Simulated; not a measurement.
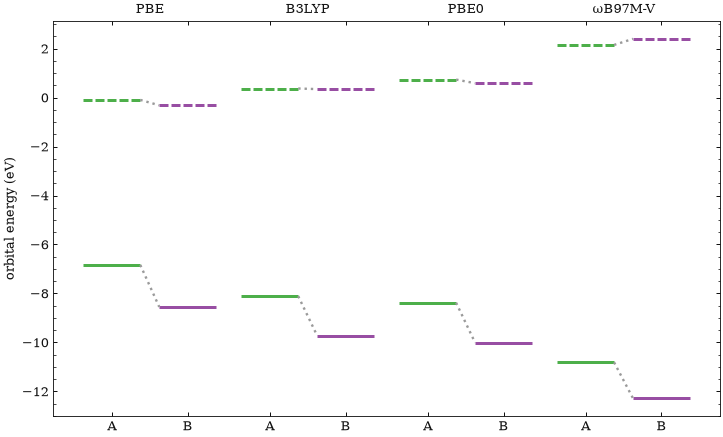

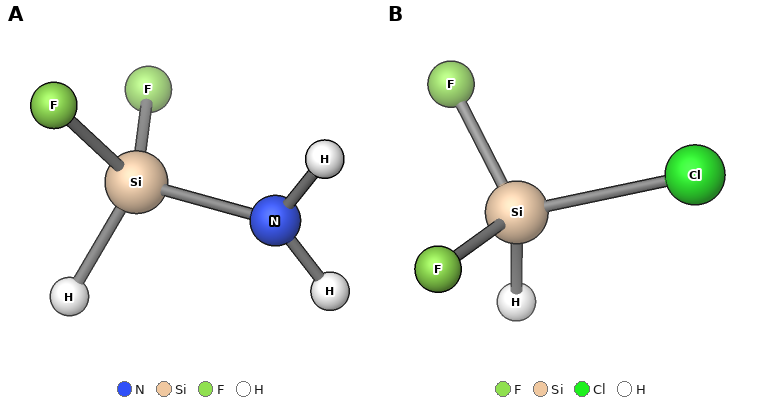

One change: A, SiNH₃F₂ (SMILES N[SiH](F)F), becomes B, SiHClF₂ (SMILES F[SiH](F)Cl). NH₂ on Si is replaced by Cl. HOMO (solid) and LUMO (dashed) computed in def2-TZVPP at PBE0-D4/def2-TZVP geometries, both minima by their frequencies, gas phase. Empty levels above zero depend strongly on the basis.

What does the change do to HOMO and LUMO?

PBE: the HOMO falls by 1.71 eV, the LUMO falls by 0.22 eV, and the separation goes from 6.74 to 8.23 eV. B3LYP: the HOMO falls by 1.62 eV, the LUMO falls by 0.02 eV, and the separation goes from 8.48 to 10.07 eV. PBE0: the HOMO falls by 1.63 eV, the LUMO falls by 0.15 eV, and the separation goes from 9.12 to 10.60 eV. ωB97M-V: the HOMO falls by 1.47 eV, the LUMO rises by 0.25 eV, and the separation goes from 12.96 to 14.68 eV.

Do the functionals agree on the effect?

Not on every direction; the HOMO shift lies between −1.71 and −1.47 eV and the LUMO shift between −0.22 and 0.25 eV, while the separations themselves differ by up to 6.5 eV between functionals.
